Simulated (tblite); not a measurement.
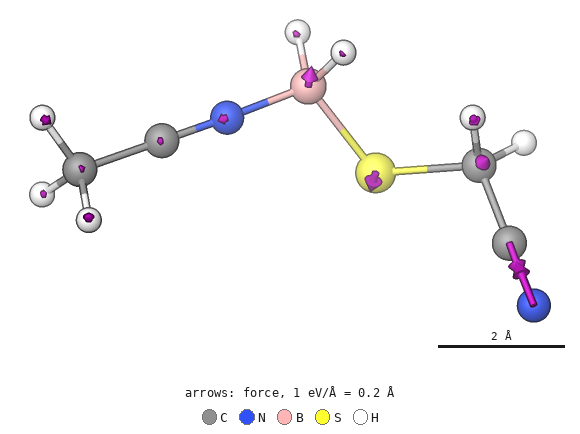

Starting geometry of C₄H₇BN₂S with the computed forces as purple arrows. Style: ball-and-stick. Shown at a tilt.

Method: tblite, GFN2-xTB geometry optimisation, gas phase. 

Is this structure relaxed? If not, where do the atoms go?

Answer. It isn't relaxed: the largest force vector, on an N atom, is 4.24 eV/Å. The final displacements have little in common with the starting forces (cosine between the two patterns 0.15). Over 159 geometry steps the energy falls by 0.778 eV. An N atom moves most after the best rigid fit: 3.27 Å. By element the largest moves are N 3.27 Å, C 2.04 Å, H 1.69 Å, S 0.92 Å, B 0.75 Å. Near-neighbour distances that change, for instance: B–S 1.855 → 1.924 Å, C–S 1.802 → 1.850 Å, C–C 1.468 → 1.421 Å, C–H 1.131 → 1.091 Å. Among the angles between lasting bonds that change: H–B–H 105.7° → 116.3°, B–S–C 110.6° → 101.6°, C–N–B 177.6° → 169.0°. Among other motions, groups turn about C–S by about 60°, B–S by about 55°.

Run time: the GFN2-xTB geometry optimisation behind this (15 atoms in its input) took 1.8 s of wall time on one thread of Arm Neoverse N1, with a peak memory of 0.18 GiB. The host was shared, so the time is rough.
